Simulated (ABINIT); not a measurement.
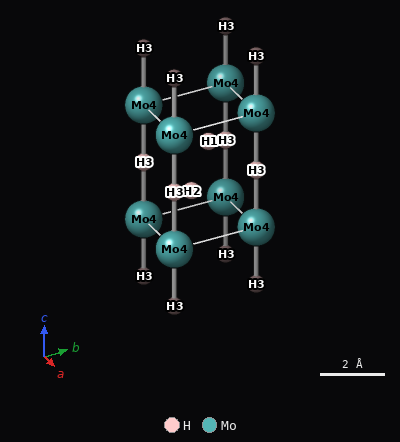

**Figure 1.** The starting structure (ball-and-stick view of the cell of the calculation, seen slightly off an axis; neighbours outside the cell are drawn fainter; atoms are numbered from 1 in the order of the input).

**Geometry relaxation of MoH₃ (part 1 of 3)**

MoH₃ (P-3m1, 4 atoms in the cell), computed with Kohn-Sham DFT of a periodic cell, PBE, JTH PAW PBE v2.0 (ABINIT 10.8.3).

The structure was built on a prototype by a generator; it need not be a known phase. The run did not end well.

Input file:
```
# Pseudopotentials
pp_dirpath "./"
pseudos "H.GGA_PBE-JTH.xml, Mo.GGA_PBE-JTH.xml"

# Structure
acell 6.9711522038 6.9711522038 7.093208915
rprim
     1.0000000000     0.0000000000     0.0000000000
    -0.5000000000     0.8660254038     0.0000000000
     0.0000000000     0.0000000000     1.0000000000
ntypat 2
znucl 1 42
natom 4
typat 1 1 1 2
xred
     0.3333333300     0.6666666700     0.6397387800
     0.6666666700     0.3333333300     0.3602612200
     0.0000000000     0.0000000000     0.5000000000
     0.0000000000     0.0000000000     0.0000000000
chkprim 0
chksymtnons 0
tolsym 1.0e-6

# Plane-wave basis
ecut 30.0
pawecutdg 52.0

# k points
kptopt 1
ngkpt 8 8 7
nshiftk 1
shiftk 0.0 0.0 0.0

# Exchange and correlation
ixc 11

# Bands and occupations
nband 13
occopt 3
tsmear 0.05 eV

# SCF cycle
nstep 100
tolvrs 1.0e-9

# Output
iomode 3
prtwf 0
prtden 0
prteig 0
prtebands 0
enunit 2

# Relaxation
ionmov 2
ntime 60
tolmxf 0.0002
optcell 2
dilatmx 1.15
ecutsm 0.5
chkdilatmx 0
```

Command:
```bash
abinit run.abi > log 2>&1
```

The program's output:
```
.Version 10.8.3 of ABINIT
 Symmetries : space group P-3 m 1 (#164); Bravais hP (primitive hexag.)
================================================================================
 Values of the parameters that define the memory need of the present run
     intxc =       0    ionmov =       2      iscf =      17    lmnmax =      18
     lnmax =       6     mgfft =      45  mpssoang =       3    mqgrid =    3001
     natom =       4  nloc_mem =       2    nspden =       1   nspinor =       1
    nsppol =       1      nsym =      12    n1xccc =       1    ntypat =       2
    occopt =       3   xclevel =       2
       mpw =        3584          nfft =       72000          nkpt =          55
 PAW method is used; the additional fine FFT grid is defined by:
   mgfftf=        54    nfftf =    157464
================================================================================
================================================================================

--------------------------------------------------------------------------------
------------- Echo of variables that govern the present computation ------------
--------------------------------------------------------------------------------
 -outvars: echo values of preprocessed input variables --------
            acell      6.9711522038E+00  6.9711522038E+00  7.0932089150E+00 Bohr
              amu      1.00794000E+00  9.59400000E+01
       chkdilatmx           0
          chkprim           0
      chksymtnons           0
          dilatmx      1.15000000E+00
             ecut      3.00000000E+01 Hartree
           ecutsm      5.00000000E-01 Hartree
           enunit           2
           ionmov           2
                       outvar_i_n : Printing only first  50 k-points.
              ixc          11
                       outvar_i_n : Printing only first  50 k-points.
         kptrlatt        8    0    0      0    8    0      0    0    7
          kptrlen      4.96524624E+01
            natom           4
            nband          13
            ngfft          40      40      45
          ngfftdg          54      54      54
             nkpt          55
            nstep         100
             nsym          12
            ntime          60
           ntypat           2
                       prtocc : prtvol=0, do not print more k-points.
           occopt           3
          optcell           2
        pawecutdg      5.20000000E+01 Hartree
         pawxcdev           0
           prtden           0
        prtebands           0
           prteig           0
            prtwf           0
            rprim      1.0000000000E+00  0.0000000000E+00  0.0000000000E+00
                      -5.0000000000E-01  8.6602540380E-01  0.0000000000E+00
                       0.0000000000E+00  0.0000000000E+00  1.0000000000E+00
          spgroup         164
           tolmxf      2.00000000E-04
           tolsym      1.00000000E-06
           tolvrs      1.00000000E-09
           tsmear      1.83746611E-03 Hartree
            typat      1  1  1  2
           useylm           1
                       outvars : Printing only first  50 k-points.
           xangst      8.8408178763E-17  2.1298306386E+00  2.4013007786E+00
                       1.8444874387E+00  1.0649153193E+00  1.3522637288E+00
                       0.0000000000E+00  0.0000000000E+00  1.8767822537E+00
                       0.0000000000E+00  0.0000000000E+00  0.0000000000E+00
            xcart      1.6706724515E-16  4.0247966015E+00  4.5378008176E+00
                       3.4855761019E+00  2.0123983007E+00  2.5554080974E+00
                       0.0000000000E+00  0.0000000000E+00  3.5466044575E+00
                       0.0000000000E+00  0.0000000000E+00  0.0000000000E+00
             xred      3.3333333333E-01  6.6666666667E-01  6.3973878000E-01
                       6.6666666667E-01  3.3333333333E-01  3.6026122000E-01
                       0.0000000000E+00  0.0000000000E+00  5.0000000000E-01
                       0.0000000000E+00  0.0000000000E+00  0.0000000000E+00
            znucl        1.00000   42.00000

================================================================================

 chkinp: Checking input parameters for consistency.

================================================================================
== DATASET  1 ==================================================================

--- !DatasetInfo
iteration_state: {dtset: 1, }
dimensions: {natom: 4, nkpt: 55, mband: 13, nsppol: 1, nspinor: 1, nspden: 1, mpw: 3584, }
cutoff_energies: {ecut:  30.0, pawecutdg:  52.0, }
electrons: {nelect:   1.70000000E+01, charge:   0.00000000E+00, occopt:   3.00000000E+00, tsmear:   1.83746611E-03, }
meta: {optdriver: 0, ionmov: 2, optcell: 2, iscf: 17, paral_kgb: 0, }
...

 Exchange-correlation functional for the present dataset will be:
  GGA: Perdew-Burke-Ernzerhof functional - ixc=11
  J.P.Perdew, K.Burke, M.Ernzerhof, PRL 77, 3865 (1996)

 Real(R)+Recip(G) space primitive vectors, cartesian coordinates (Bohr,Bohr^-1):
 R(1)=  6.9711522  0.0000000  0.0000000  G(1)=  0.1434483  0.0828199  0.0000000
 R(2)= -3.4855761  6.0371949  0.0000000  G(2)=  0.0000000  0.1656398  0.0000000
 R(3)=  0.0000000  0.0000000  7.0932089  G(3)=  0.0000000  0.0000000  0.1409799
 Unit cell volume ucvol=  2.9852624E+02 bohr^3
 Angles (23,13,12)=  9.00000000E+01  9.00000000E+01  1.20000000E+02 degrees

 Coarse grid specifications (used for wave-functions):

 getcut: wavevector=  0.0000  0.0000  0.0000  ngfft=  40  40  45
         ecut(hartree)=     39.675   => boxcut(ratio)=   2.02363

 Fine grid specifications (used for densities):

 getcut: wavevector=  0.0000  0.0000  0.0000  ngfft=  54  54  54
         ecut(hartree)=     68.770   => boxcut(ratio)=   2.03932

--- Pseudopotential description ------------------------------------------------
- pspini: atom type   1  psp file is ./H.GGA_PBE-JTH.xml
 Pseudopotential format is: paw10
 basis_size (lnmax)=  3 (lmn_size=  5), orbitals=   0   0   1
 Spheres core radius: rc_sph= 0.99495033
 Shapefunction is SIN type: shapef(r)=[sin(pi*r/rshp)/(pi*r/rshp)]**2
 Radius for shape functions =  0.79672474
 Compensation charge density is not taken into account in XC energy/potential

- pspini: atom type   2  psp file is ./Mo.GGA_PBE-JTH.xml
 Pseudopotential format is: paw10
 basis_size (lnmax)=  6 (lmn_size= 18), orbitals=   0   0   1   1   2   2
 Spheres core radius: rc_sph= 2.20740211
 Shapefunction is SIN type: shapef(r)=[sin(pi*r/rshp)/(pi*r/rshp)]**2
 Radius for shape functions =  1.91008465
 Compensation charge density is not taken into account in XC energy/potential

   4.86273145E+02                                ecore*ucvol(ha*bohr**3)
--------------------------------------------------------------------------------

================================================================================

=== [ionmov= 2] Broyden-Fletcher-Goldfarb-Shanno method (forces)
================================================================================

--- Iteration: ( 1/60) Internal Cycle: (1/1)
--------------------------------------------------------------------------------

---SELF-CONSISTENT-FIELD CONVERGENCE--------------------------------------------

--- !BeginCycle
iteration_state: {dtset: 1, itime: 1, icycle: 1, }
solver: {iscf: 17, nstep: 100, nline: 4, wfoptalg: 10, }
tolerances: {tolvrs: 1.00E-09, }
...

     iter   Etot(hartree)      deltaE(h)  residm     nres2
 ETOT  1  -69.850890464131    -6.985E+01 1.681E+00 3.867E+01
 ETOT  2  -70.416016899665    -5.651E-01 3.039E-02 7.711E+00
 ETOT  3  -70.410634253244     5.383E-03 3.943E-03 7.641E-01
 ETOT  4  -70.410739221845    -1.050E-04 1.571E-03 1.652E-01
 ETOT  5  -70.410833989478    -9.477E-05 9.592E-03 6.266E-03
 ETOT  6  -70.410836706420    -2.717E-06 4.355E-04 7.624E-04
 ETOT  7  -70.410836941150    -2.347E-07 3.224E-04 4.454E-05
 ETOT  8  -70.410836941680    -5.300E-10 1.292E-04 4.190E-06
 ETOT  9  -70.410836949518    -7.838E-09 1.708E-04 1.782E-07
 ETOT 10  -70.410836949822    -3.038E-10 6.672E-05 1.264E-08
 ETOT 11  -70.410836949855    -3.335E-11 7.721E-05 2.593E-09
 ETOT 12  -70.410836949853     1.862E-12 2.999E-05 9.854E-11

 At SCF step   12       nres2   =  9.85E-11 < tolvrs=  1.00E-09 =>converged.

 Cartesian components of stress tensor (hartree/bohr^3)
  sigma(1 1)=  1.04126297E-03  sigma(3 2)=  0.00000000E+00
  sigma(2 2)=  1.04126297E-03  sigma(3 1)=  0.00000000E+00
  sigma(3 3)=  8.42458465E-04  sigma(2 1)=  0.00000000E+00

--- !ResultsGS
iteration_state: {dtset: 1, itime: 1, icycle: 1, }
comment   : Summary of ground state results
lattice_vectors:
- [  6.9711522,   0.0000000,   0.0000000, ]
- [ -3.4855761,   6.0371949,   0.0000000, ]
- [  0.0000000,   0.0000000,   7.0932089, ]
lattice_lengths: [   6.97115,    6.97115,    7.09321, ]
lattice_angles: [ 90.000,  90.000, 120.000, ] # degrees, (23, 13, 12)
lattice_volume:   2.9852624E+02
convergence: {deltae:  1.862E-12, res2:  9.854E-11, residm:  2.999E-05, diffor: null, }
etotal    :  -7.04108369E+01
entropy   :   0.00000000E+00
fermie    :   1.17713988E-01
cartesian_stress_tensor: # hartree/bohr^3
- [  1.04126297E-03,   0.00000000E+00,   0.00000000E+00, ]
- [  0.00000000E+00,   1.04126297E-03,   0.00000000E+00, ]
- [  0.00000000E+00,   0.00000000E+00,   8.42458465E-04, ]
pressure_GPa:  -2.8685E+01
xred      :
- [  3.3333E-01,   6.6667E-01,   6.3974E-01,  H]
- [  6.6667E-01,   3.3333E-01,   3.6026E-01,  H]
- [  0.0000E+00,   0.0000E+00,   5.0000E-01,  H]
- [  0.0000E+00,   0.0000E+00,   0.0000E+00, Mo]
cartesian_forces: # hartree/bohr
- [ -3.86255406E-29,   1.11502331E-28,   3.46832654E-02, ]
- [ -3.86255406E-29,  -6.69013987E-29,  -3.46832654E-02, ]
- [  3.86255406E-29,  -2.23004662E-29,  -0.00000000E+00, ]
- [  3.86255406E-29,  -2.23004662E-29,  -0.00000000E+00, ]
force_length_stats: {min:   4.46009325E-29, max:   3.46832654E-02, mean:   1.73416327E-02, }
...

 Integrated electronic density in atomic spheres:
 ------------------------------------------------
 Atom  Sphere_radius  Integrated_density
    1        0.99495          0.32221817
    2        0.99495          0.32221817
    3        0.99495          0.44851660
    4        2.20740         10.98678990

---OUTPUT-----------------------------------------------------------------------

 Cartesian coordinates (xcart) [bohr]
  1.67067245152956E-16  4.02479660149810E+00  4.53780081756722E+00
  3.48557610190000E+00  2.01239830074905E+00  2.55540809743278E+00
  0.00000000000000E+00  0.00000000000000E+00  3.54660445750000E+00
  0.00000000000000E+00  0.00000000000000E+00  0.00000000000000E+00
 Reduced coordinates (xred)
  3.33333333333333E-01  6.66666666666667E-01  6.39738780000000E-01
  6.66666666666667E-01  3.33333333333333E-01  3.60261220000000E-01
  0.00000000000000E+00  0.00000000000000E+00  5.00000000000000E-01
  0.00000000000000E+00  0.00000000000000E+00  0.00000000000000E+00
 Cartesian forces (fcart) [Ha/bohr]; max,rms= 3.46833E-02 1.41594E-02 (free atoms)
 -3.86255405768736E-29  1.11502331246260E-28  3.46832654248925E-02
 -3.86255405768736E-29 -6.69013987477562E-29 -3.46832654248925E-02
  3.86255405768736E-29 -2.23004662492521E-29 -0.00000000000000E+00
  3.86255405768736E-29 -2.23004662492521E-29 -0.00000000000000E+00
 Gradient of E wrt nuclear positions in reduced coordinates (gred)
  2.69264522315439E-28 -8.07793566946316E-28 -2.46015647513159E-01
  2.69264522315439E-28  2.69264522315439E-28  2.46015647513159E-01
 -2.69264522315439E-28  2.69264522315439E-28 -0.00000000000000E+00
 -2.69264522315439E-28  2.69264522315439E-28 -0.00000000000000E+00
 Scale of Primitive Cell (acell) [bohr]
  6.97115220380000E+00  6.97115220380000E+00  7.09320891500000E+00
 Real space primitive translations (rprimd) [bohr]
  6.97115220380000E+00  0.00000000000000E+00  0.00000000000000E+00
 -3.48557610190000E+00  6.03719490224715E+00  0.00000000000000E+00
  0.00000000000000E+00  0.00000000000000E+00  7.09320891500000E+00
 Unitary Cell Volume (ucvol) [Bohr^3]=  2.98526241295340E+02
 Angles (23,13,12)= [degrees]
  9.00000000000000E+01  9.00000000000000E+01  1.19999999999554E+02
 Lengths [Bohr]
  6.97115220380000E+00  6.97115220389395E+00  7.09320891500000E+00
 Stress tensor in cartesian coordinates (strten) [Ha/bohr^3]
  1.04126296619400E-03  0.00000000000000E+00  0.00000000000000E+00
  0.00000000000000E+00  1.04126296596048E-03  0.00000000000000E+00
  0.00000000000000E+00  0.00000000000000E+00  8.42458465222764E-04
 Total energy (etotal) [Ha]= -7.04108369498531E+01

--- Iteration: ( 2/60) Internal Cycle: (1/1)
```

The PBE cell relaxation behind this (4 atoms in its input) lasted 7 min of wall time on one thread of Arm Neoverse V1. The host was shared, so the time is rough.
